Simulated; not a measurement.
# Stack of Ta2CF2 MXene under Zr2NO2 MXene, unshifted in a perpendicular field

Aim: how the stack of Ta2CF2 MXene under Zr2NO2 MXene, unshifted screens a field along its normal, and what the field does to its bands. A positive field points along +c.

Method: plane-wave DFT, PBEsol-D3(BJ), built-in PAW.

### 1. The starting structure

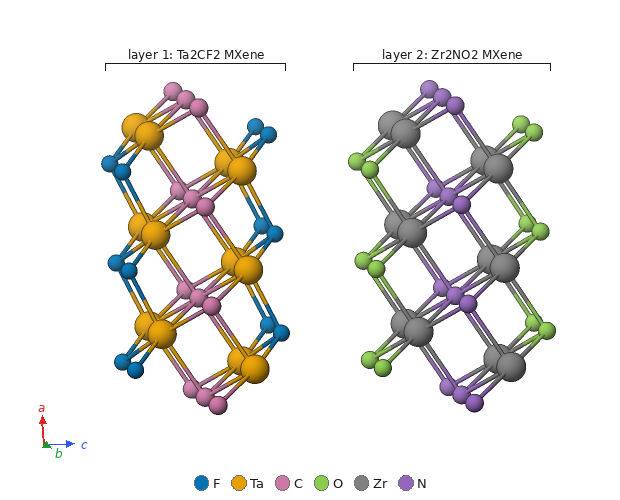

Start, viewed from the side, with the c axis across the page; fluorine blue, tantalum orange, carbon pink, oxygen green, zirconium grey, nitrogen purple. 3×2×1 cells are drawn. Some periodic images of atoms are drawn too.

The cell holds 10 atoms: 2 F, 2 Ta, 1 C, 2 O, 2 Zr and 1 N. Cell: a = 3.222 Å, b = 3.222 Å, c = 55.610 Å, α = 90.0°, β = 90.0°, γ = 120.0°. Regions: layer 1: Ta2CF2 MXene, 5 atoms (2 F, 2 Ta and 1 C); layer 2: Zr2NO2 MXene, 5 atoms (2 O, 2 Zr and 1 N). Vacuum lies along c.

### 2. Relaxing the slab

The starting cell is a guess, so the in-plane lattice and the atoms are relaxed first, with the slab cut off from its images along the normal.

Input file input.yaml:

```yaml
crystal:
  lattice:
    - [3.22179, 0.0, 0.0]
    - [-1.610895, 2.7901519857, 0.0]
    - [0.0, 0.0, 55.6103526729]
  atoms:
    - { symbol: F, position: [0.3333333333, 0.6666666667, 0.3893159989] }
    - { symbol: Ta, position: [0.6666666667, 0.3333333333, 0.4067578915] }
    - { symbol: C, position: [0.0, 0.0, 0.4296479678] }
    - { symbol: Ta, position: [0.3333333333, 0.6666666667, 0.4525380442] }
    - { symbol: F, position: [0.6666666667, 0.3333333333, 0.4699799368] }
    - { symbol: O, position: [0.3333333333, 0.6666666667, 0.5203302738] }
    - { symbol: Zr, position: [0.6666666667, 0.3333333333, 0.542677939], spin: 1.0 }
    - { symbol: "N", position: [0.0, 0.0, 0.5655071374] }
    - { symbol: Zr, position: [0.3333333333, 0.6666666667, 0.5883363359], spin: 1.0 }
    - { symbol: O, position: [0.6666666667, 0.3333333333, 0.6106840011] }
  periodic: [true, true, false]
magnetization:
  spin_polarized: true
kpoints:
  mp_grid: { grid: [12, 12, 1] }
hamiltonian:
  xc: pbesol
  dispersion: d3bj
scf:
  occupations: { method: fermi_dirac, width: 0.05 }
  convergence: { dr2_threshold: 1.0e-09 }
relax:
  f_tol: 0.004
  max_steps: 90
  cell: {}
output:
  write_potential: true
  write_density: true
  volumetric_format: npy
```

Started as:

```console
dft run input.yaml --threads 4 --pin off --max-ram 12288MiB --backend cpu --events-out ev --progress --plain --runs-dir out
```

Numbers of over 12 decimals in the logs are rounded to 6 here.

The program printed:

```text
Warning: relax.cell: scf.convergence.dr2_threshold = 1e-9 eV is looser than the 2.009033271e-10 eV advised for a relaxation that steers and ends on the stress (1e-10 eV for each atom of the cell: 10, times the square of relax.cell.stress_2d_tol = 0.05 N/m over 22.3 Å (the atoms' height at the walk's start and 5 Å past either face), 2.241e-2 GPa, over a crystal's default 0.05). What an SCF threshold leaves in a stress goes as its square root, and in the free energy as the threshold itself, and one threshold admits the most on a small cell: [figures from the program's tests cut] Set scf.convergence.dr2_threshold to 2.009033271e-10 eV or tighter. [rest of the remark cut]
Engine: dft, x86_64-unknown-linux-gnu
Pseudopotentials: kind: paw
Pseudopotential: F, paw, valence charge 7, recommended cutoff 420 eV (normal), F.paw
Pseudopotential: Ta, paw, valence charge 13, recommended cutoff 420 eV (normal), Ta.paw
Pseudopotential: C, paw, valence charge 4, recommended cutoff 420 eV (normal), C.paw
Pseudopotential: O, paw, valence charge 6, recommended cutoff 420 eV (normal), O.paw
Pseudopotential: Zr, paw, valence charge 12, recommended cutoff 420 eV (normal), Zr.paw
Pseudopotential: N, paw, valence charge 5, recommended cutoff 420 eV (normal), N.paw
Functional definition: PBEsol
  exchange = pbesol_x
  correlation = pbesol_c
Crystal: 10 atoms, lattice volume = 499.897 Å³
Basis set: ecut = 420 eV, 9929 PW (Γ), exchange–correlation on 48×48×750 points (8 copies of the dense FFT grid, shifted against one another)
Bands: 54, of which v1, the nominal top of the filled ones, is band 43 counted from 1 (42 counted from 0)
Symmetry: 6 space group operations
Space group: P3m1 (ITA 156), of the structure as read, at distance tolerance 7.9e-5 Å
Magnetic group: BNS 156.49 (UNI 1279), of the structure as read, at distance tolerance 7.9e-5 Å
k-points: 19 of 144 (time reversal used)
Non-local potential: F, projectors of the file, l = 0: 2, l = 1: 2, l = 2: 1
Non-local potential: Ta, projectors of the file, l = 0: 3, l = 1: 2, l = 2: 2, l = 3: 1
Non-local potential: C, projectors of the file, l = 0: 2, l = 1: 2, l = 2: 1
Non-local potential: O, projectors of the file, l = 0: 2, l = 1: 2, l = 2: 1
Non-local potential: Zr, projectors of the file, l = 0: 3, l = 1: 2, l = 2: 2, l = 3: 2
Non-local potential: N, projectors of the file, l = 0: 2, l = 1: 2, l = 2: 1
PAW form: soft (Blöchl's): semilocal exchange-correlation on the pseudo side does not see the compensation charge
PAW frozen core: F, regenerated for the run's functional, and the local potential with it (the file was generated under x = pbe(κ = 0.804, μ = 0.219515), c = pbe(β = 0.066725))
PAW frozen core: Ta, regenerated for the run's functional, and the local potential with it (the file was generated under x = pbe(κ = 0.804, μ = 0.219515), c = pbe(β = 0.066725))
PAW frozen core: C, regenerated for the run's functional, and the local potential with it (the file was generated under x = pbe(κ = 0.804, μ = 0.219515), c = pbe(β = 0.066725))
PAW frozen core: O, regenerated for the run's functional, and the local potential with it (the file was generated under x = pbe(κ = 0.804, μ = 0.219515), c = pbe(β = 0.066725))
PAW frozen core: Zr, regenerated for the run's functional, and the local potential with it (the file was generated under x = pbe(κ = 0.804, μ = 0.219515), c = pbe(β = 0.066725))
PAW frozen core: N, regenerated for the run's functional, and the local potential with it (the file was generated under x = pbe(κ = 0.804, μ = 0.219515), c = pbe(β = 0.066725))
PAW one-centre angular grid: F, 110 points (default); XC on 64 Gauss nodes
PAW one-centre angular grid: Ta, 590 points (default); XC on 64 Gauss nodes
PAW one-centre angular grid: C, 110 points (default); XC on 64 Gauss nodes
PAW one-centre angular grid: O, 110 points (default); XC on 64 Gauss nodes
PAW one-centre angular grid: Zr, 590 points (default); XC on 64 Gauss nodes
PAW one-centre angular grid: N, 110 points (default); XC on 64 Gauss nodes
Starting moments: Σ|m| = 2 μB on 2 of 10 sites
Initial wavefunctions: pseudopotential atomic-orbital guess
Functional: x = pbesol(κ = 0.804, μ = 0.123457), c = pbesol(β = 0.046)
SCF iter   1: F=—  HF=-31239.248947 eV  |F-HF|=—  |Δ(HF+E_count)|=         —  Δρ=3.65e-2 (↑3.60e-2 ↓3.65e-2)  dr2=2.21e2  dr2_m=1.48e-1  M=0.640 μB ∫|m|=0.750 μB  β_m=0.30  ethr=3.10e-3  ⟨swp⟩=12.4  Hψ=14125  notcnv=0  defer=6
Mixer restart at iter 1: flushing history
preconditioner: auto → LDOS  [metal: Δε(μ)=0.012 eV  Ē_g=11.151 eV  σ=0.050 eV  W_gap=0.06  n_scr=34 (ndim 8)  ℏωp=11.6 eV  f_vac=0.723  D(μ)=2.79/eV (n_scr^D=16)]
spin=Collinear: LDOS preconditioning applied to the charge; magnetization (m = ρ↑ − ρ↓) channel mixes plain (no charge-response kernel on spin).
SCF iter   2: F=—  HF=-31230.058343 eV  |F-HF|=—  |Δ(HF+E_count)|=    9.19e0  Δρ=1.78e-2 (↑1.72e-2 ↓1.78e-2)  dr2=9.07e1  dr2_m=9.84e-2  M=0.440 μB ∫|m|=0.603 μB  β_m=0.42  ethr=3.10e-3  ⟨swp⟩=6.1  Hψ=5848  notcnv=0  defer=101
SCF iter   3: F=—  HF=-31227.909621 eV  |F-HF|=—  |Δ(HF+E_count)|=    2.15e0  Δρ=8.85e-3 (↑8.85e-3 ↓8.61e-3)  dr2=1.22e1  dr2_m=2.12e-2  M=0.227 μB ∫|m|=0.363 μB  β_m=0.59  ethr=3.10e-3  ⟨swp⟩=8.8  Hψ=6897  notcnv=0  defer=156
SCF iter   4: F=—  HF=-31227.419073 eV  |F-HF|=—  |Δ(HF+E_count)|=   4.91e-1  Δρ=3.80e-3 (↑3.76e-3 ↓3.80e-3)  dr2=1.02e0  dr2_m=1.04e-2  M=0.155 μB ∫|m|=0.261 μB  β_m=0.63  ethr=3.10e-3  ⟨swp⟩=6.2  Hψ=4571  notcnv=0  defer=103
SCF iter   5: F=—  HF=-31227.434839 eV  |F-HF|=—  |Δ(HF+E_count)|=   1.58e-2  Δρ=2.04e-3 (↑2.04e-3 ↓1.78e-3)  dr2=8.44e-1  dr2_m=2.60e-3  M=0.114 μB ∫|m|=0.169 μB  β_m=0.58  ethr=1.20e-3  ⟨swp⟩=4.0  Hψ=3651  notcnv=0  defer=104
SCF iter   6: F=—  HF=-31227.427410 eV  |F-HF|=—  |Δ(HF+E_count)|=   7.43e-3  Δρ=7.76e-4 (↑7.76e-4 ↓5.72e-4)  dr2=4.29e-2  dr2_m=6.50e-4  M=0.069 μB ∫|m|=0.109 μB  β_m=0.79  ethr=9.93e-4  ⟨swp⟩=2.8  Hψ=2675  notcnv=0  defer=95
SCF iter   7: F=—  HF=-31227.435796 eV  |F-HF|=—  |Δ(HF+E_count)|=         —  Δρ=5.21e-4 (↑3.93e-4 ↓5.21e-4)  dr2=1.37e-2  dr2_m=2.36e-4  M=0.018 μB ∫|m|=0.041 μB  β_m=0.79  ethr=5.05e-5  ⟨swp⟩=5.2  Hψ=4653  notcnv=0  defer=94
SCF iter   8: F=—  HF=-31227.435713 eV  |F-HF|=—  |Δ(HF+E_count)|=   8.33e-5  Δρ=1.44e-4 (↑1.44e-4 ↓1.34e-4)  dr2=9.35e-3  dr2_m=3.90e-5  M=0.006 μB ∫|m|=0.021 μB  β_m=0.82  ethr=1.61e-5  ⟨swp⟩=3.3  Hψ=3551  notcnv=0  defer=92
[...]
relax step  13: F+E_penalty+E_count = -31230.87933866 eV  Δ(F+E_penalty+E_count) = -2.286e-4 eV  max|allowed force component| = 5.198e-3 eV/Å  Δτ_max = 0.0022 Å  P = +0.019 N/m  Ω = 491.835 Å³  energy of the carried Pulay correction = +2.150e-4 eV  fix = [c, alpha, beta]  reactions: c +0.000 N/m  (9 SCF iters, accepted)
relax step  14: F+E_penalty+E_count = -31230.87931654 eV  Δ(F+E_penalty+E_count) = +2.212e-5 eV  max|allowed force component| = 2.385e-4 eV/Å  Δτ_max = 0.0002 Å  P = +0.000 N/m  Ω = 491.861 Å³  energy of the carried Pulay correction = +1.919e-4 eV  fix = [c, alpha, beta]  reactions: c +0.000 N/m  (6 SCF iters, accepted)
iter 1 solved again at ethr=1.26e-7 eV; its pass at ethr=3.10e-3 eV (dr2=1.07e-4 eV) is discarded
SCF iter   1: F=—  HF=-31230.879481 eV  |F-HF|=—  |Δ(HF+E_count)|=         —  Δρ=1.65e-6 (↑1.65e-6 ↓1.65e-6)  dr2=1.35e-8  dr2_m=1.01e-11  M=0.000 μB ∫|m|=0.000 μB  β_m=0.65  ethr=1.26e-7  ⟨swp⟩=7.6  Hψ=25044  notcnv=0
eigensolver tolerance schedule: the retry pair's looser diagonalisation over-reported the residual by 7954.60 of it (diagonalisation noise at 0.48 of the residual, at the tolerance the schedule requests for it); recorded, not acted on — ethr = c·dr2/N_el stays at c = 1.0e-1
spin=Collinear: LDOS preconditioning applied to the charge; magnetization (m = ρ↑ − ρ↓) channel mixes plain (no charge-response kernel on spin).
SCF iter   2: F=—  HF=-31230.879085 eV  |F-HF|=—  |Δ(HF+E_count)|=   3.97e-4  Δρ=9.78e-7 (↑9.77e-7 ↓9.78e-7)  dr2=1.16e-8  dr2_m=1.86e-12  M=0.000 μB ∫|m|=0.000 μB  β_m=0.37  ethr=1.59e-11  ⟨swp⟩=7.2  Hψ=9732  notcnv=0
SCF iter   3: F=—  HF=-31230.879085 eV  |F-HF|=—  |Δ(HF+E_count)|=   1.80e-9  Δρ=4.72e-7 (↑4.70e-7 ↓4.72e-7)  dr2=1.09e-9  dr2_m=1.91e-12  M=0.000 μB ∫|m|=0.000 μB  β_m=0.65  ethr=1.37e-11  ⟨swp⟩=2.4  Hψ=3205  notcnv=0
SCF iter   4: F=-31230.879085 eV  HF=-31230.879085 eV  |F-HF|=8.26e-10  |Δ(HF+E_count)|=  3.64e-12  Δρ=1.29e-7 (↑1.29e-7 ↓1.28e-7)  dr2=5.36e-10  dr2_m=2.38e-13  M=0.000 μB ∫|m|=0.000 μB  ethr=1.18e-12  ⟨swp⟩=15.1  Hψ=19674  notcnv=0
the starting moments were not kept: the SCF closed with an absolute magnetisation of 3.1e-7 μB, where they sum to 2 μB in size (2 sites). That is at most 0.1 of that sum. Measured as dr2_m measures the in/out step, that magnetisation stands 9.2e-15 eV from none, at or under the dr2_threshold of 1.0e-9 eV: it is no larger than a step whose dr2_m would equal this threshold.
SCF 15 converged in 4 iterations: F = -31230.879085 eV  dr2 = 5.36e-10
relax step  15: F+E_penalty+E_count = -31230.87908469 eV  Δ(F+E_penalty+E_count) = +2.319e-4 eV  max|allowed force component| = 2.448e-4 eV/Å  Δτ_max = 0.0000 Å  P = -0.003 N/m  Ω = 491.861 Å³  fix = [c, alpha, beta]  reactions: c -0.000 N/m  stress off target by 3.25e-3 N/m on what of the cell is left free  SCF on the basis re-selected at this cell (its energy is not comparable with the rows above)  (4 SCF iters)
basis re-selected at this cell: Δ(F+E_penalty+E_count) = +2.319e-4 eV, ΔP = -0.003 N/m vs the last step (what re-selecting the basis moved, of the pressure what is left beyond the Pulay correction that the steps carried, after the strain that the cell walked since its last selection, with what the two solves' SCF thresholds leave and, on support functions, any second-order correction that the steps lacked; it is no m [...]
WARN: The output density's exchange-correlation potential varies sharply where the density is thin. Do not read a vacuum level from v_tot or v_xc, or from such a field of the output density. On a cell that repeats whose density bears no net charge and no dipole along the vacuum's axis use v_es (v_loc + v_h of the components); under efield.dipole_correction with no amplitude use v_es + v_field, which holds any externa [...]
SCF converged after 4 iterations
Magnetization: 0.0000 μB (42.5000 up, 42.5000 down)
Absolute magnetization: 0.0000 μB (∫|ρ↑−ρ↓|, with the PAW one-centre terms)
Spin contamination: 0.0000 ħ² per cell (⟨S²⟩ above its minimum at these occupations)
Per-site moments (μB) at R_I (Å): [(-4.6121864818488575e-9, 0.948541), (-2.574535572899518e-10, 0.879645), (2.0877954764757387e-8, 0.879645), (-7.952744022387317e-9, 0.882534), (-9.384546243536337e-10, 0.926430), (2.325677020308103e-8, 0.867289), (8.559966460078157e-9, 0.867289), (-1.908628476271779e-8, 0.938541), (1.0379070759301017e-8, 0.863263), (2.9342077148112962e-8, 0.863263)]
Free energy (F): -31230.879085 eV
Harris-Foulkes:  -31230.879085 eV  (|F-HF|=8.26e-10)
Internal energy: -31230.854050 eV  (E = F + TS)
E sigma→0 (E₀):  -31230.866567 eV
Entropy (-TS):   -0.025035 eV (-2.503 meV/atom)
Fermi energy:    -4.351173 eV
--- Per-component energies (eV) ---
  E_band       = -2076.786829
  E_kinetic    = 2396.725214
  E_local      = -715322.606434  (includes V_loc(G=0)·N_el)
  E_nonlocal   = 509.703450
  E_hartree    = 356141.586421
  E_xc         = -1172.337207
  E_vxc        = -1322.974050  (∫ρ·V_xc dr)
  E_paw        = -23253.868836  (= ΣΔE_a)
  E_vpaw       = -620.816031  (= ΣTr[D̂ρ^β])
  E_aug_tail   = 0.009352  (compensation charges beyond the density's cutoff)
  E_ewald      = 349471.347139
  E_disp       = -2.376543  (pairwise vdW)
  E_core_change = 0.963394  (= ΣΔE_core)
  E_smearing   = -0.025035  (= −TS)
  E_closure    = 0.000000  (closes the sum)
  Σ components = -31230.879085   (vs F -31230.879085, Δ=0.00e0)
--- Forces (eV/Å), atoms counted from 1 ---
  atom   1  F      0.00000000    -0.00000000     0.00021609
  atom   2  Ta    -0.00000000     0.00000000    -0.00024302
  atom   3  C     -0.00000000    -0.00000000    -0.00002533
  atom   4  Ta     0.00000000    -0.00000000     0.00006984
  atom   5  F      0.00000000     0.00000000     0.00002730
  atom   6  O     -0.00000000    -0.00000000    -0.00006768
  atom   7  Zr    -0.00000000    -0.00000000     0.00006364
  atom   8  N     -0.00000000    -0.00000000     0.00003182
  atom   9  Zr     0.00000000     0.00000000     0.00007310
  atom  10  O      0.00000000     0.00000000    -0.00012824
  max |Σ_I F_I| component: 1.75e-5 eV/Å
--- 2D stress c σ (N/m, compression-positive) ---
       -0.003246       0.000000       0.000000
        0.000000      -0.003246      -0.000000
        0.000000      -0.000000      -0.000000
  P = ½ c Tr σ = -0.0032 N/m
--- Band table (eV; the first three rows and the last of 38) ---
  k-point 0 ↑: bands = [... 39 lower, -7.4462, -6.1761, -6.1761, -4.7611, -3.8371, -3.8371, -3.7830, -3.4401, ... 7 higher]
  k-point 1 ↑: bands = [... 39 lower, -7.6028, -6.3848, -6.0081, -4.7321, -3.9521, -3.6090, -3.5635, -3.3315, ... 7 higher]
  k-point 2 ↑: bands = [... 39 lower, -7.6340, -6.8472, -5.5381, -4.6824, -4.3642, -3.3653, -3.1967, -3.1063, ... 7 higher]
  k-point 18 ↓: bands = [... 39 lower, -8.4800, -5.4794, -5.0332, -4.9364, -3.3665, -2.7567, -2.7056, -2.1583, ... 7 higher]
  the weakly bound empty levels are not read free of the cell's end (no_gap_told)
--- Relaxed structure (13 steps of the walk, 13 accepted, 2 SCFs on fresh bases) ---
  F+E_penalty+E_count = -31230.87908469 eV   max|allowed force component| = 2.448e-4 eV/Å   (the final SCF, on the basis selected at the relaxed cell)
  cell:  # Å, volume = 491.8613 Å³
    - [3.195790, -1.9244114380778033e-18, 0]
    - [-1.597895, 2.767635, 0]
    - [0, 0, 55.6103526729]
  atoms:
    - { symbol: F, position: [0.333333, 0.666667, 0.394120] }
    - { symbol: Ta, position: [0.666667, 0.333333, 0.418798] }
    - { symbol: C, position: [0, 0, 0.438024] }
    - { symbol: Ta, position: [0.333333, 0.666667, 0.457499] }
    - { symbol: F, position: [0.666667, 0.333333, 0.480526] }
    - { symbol: O, position: [0.333333, 0.666667, 0.515299] }
    - { symbol: Zr, position: [0.666667, 0.333333, 0.533427] }
    - { symbol: N, position: [0, 0, 0.557367] }
    - { symbol: Zr, position: [0.333333, 0.666667, 0.581479] }
    - { symbol: O, position: [0.666667, 0.333333, 0.599237] }
```

Wall time 12 min (4 threads of Intel Xeon Platinum 8375C at 2.90GHz (Ice Lake), shared host); peak memory 1.6 GiB.

Step by step:

```csv
step,energy less that of the first step (eV),largest force component (eV/Å),volume (Å³)
1,0.0000,7.9002,499.90
2,-2.9462,2.3229,496.18
3,-3.3036,1.2936,485.53
4,-3.3927,0.4807,486.96
5,-3.4390,0.2266,490.74
6,-3.4443,0.2050,491.39
7,-3.4457,0.1227,493.30
8,-3.4490,0.0329,492.05
9,-3.4490,0.0132,492.08
10,-3.4490,0.0087,492.07
11,-3.4490,0.0025,492.08
12*,-3.4429,0.0025,492.08
13,-3.4432,0.0052,491.83
14,-3.4432,0.0002,491.86
15*,-3.4429,0.0002,491.86
```

Relaxation steps marked * repeat the geometry before them on a plane-wave basis chosen anew for their cell, so energy and pressure can jump there.

The run keeps the 6 symmetry operations that it works with, so distortions that break them were not tested.

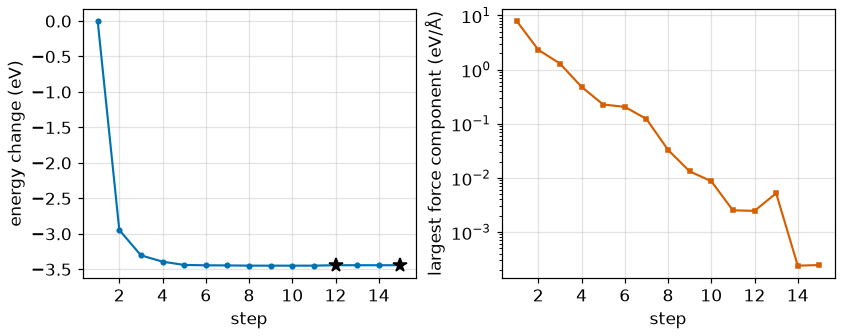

Energy and largest force along the relaxation. Stars mark steps on a basis chosen anew.

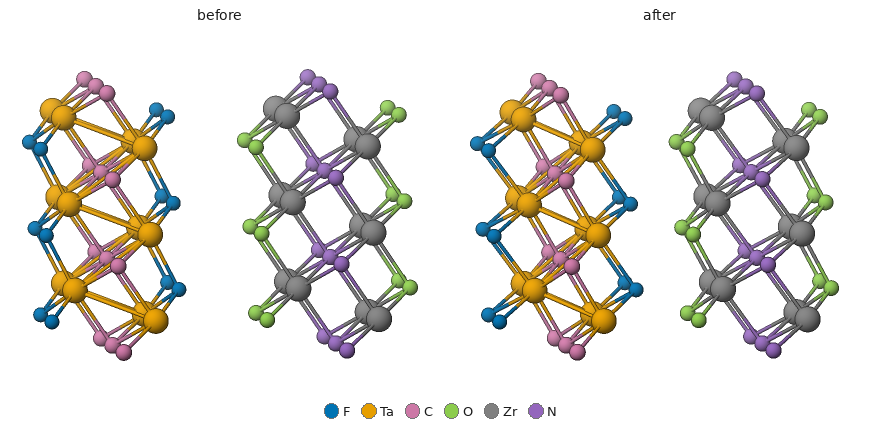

Before and after, at one scale.

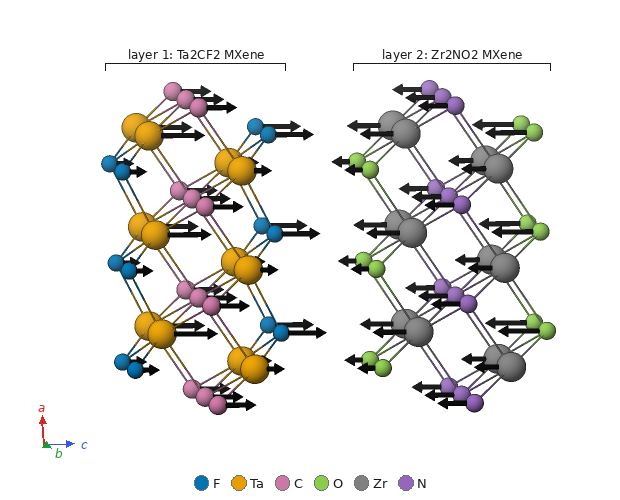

Displacements in the relaxation, exaggerated, measured against the changing cell; the longest in the cell stands for 0.67 Å. 3×2×1 cells are drawn. Some periodic images of atoms are drawn too.

```csv
cell as run,before,after,change
a (Å),3.222,3.196,-0.8 %
b (Å),3.222,3.196,-0.8 %
```

The atoms that moved most (Å, along periodic axes as changes of fractional coordinates times the final cell, across vacuum about the mean position):

```csv
atom,dx,dy,dz,length
Ta2,0.000,0.000,0.670,0.670
O10,0.000,0.000,-0.637,0.637
F5,0.000,0.000,0.586,0.586
Zr7,0.000,0.000,-0.514,0.514
C3,0.000,0.000,0.466,0.466
N8,0.000,0.000,-0.453,0.453
Zr9,0.000,0.000,-0.381,0.381
O6,0.000,0.000,-0.280,0.280
```

This step gave:

| Item | Value |
| --- | --- |
| energy at zero smearing | -31230.8666 eV |

The lattice constant a goes from 3.222 to 3.196 Å.

(Continued in part 2 of 4.)

[Logs are printed without paths, hosts, clocks, repeated set-up lines and the standing remarks that a program may print on its own settings, such as how far it seeks lower states.]

[Hosts, paths, dates, database ids (printed as entryN), source tags and the programs' standing remarks are cut or masked in the printed files.]

[Maps of the electrostatic potential energy from the program leave out the sawtooth potential of an applied field or a dipole correction, so their vacuum need not be flat; planar profiles and work functions include it.]
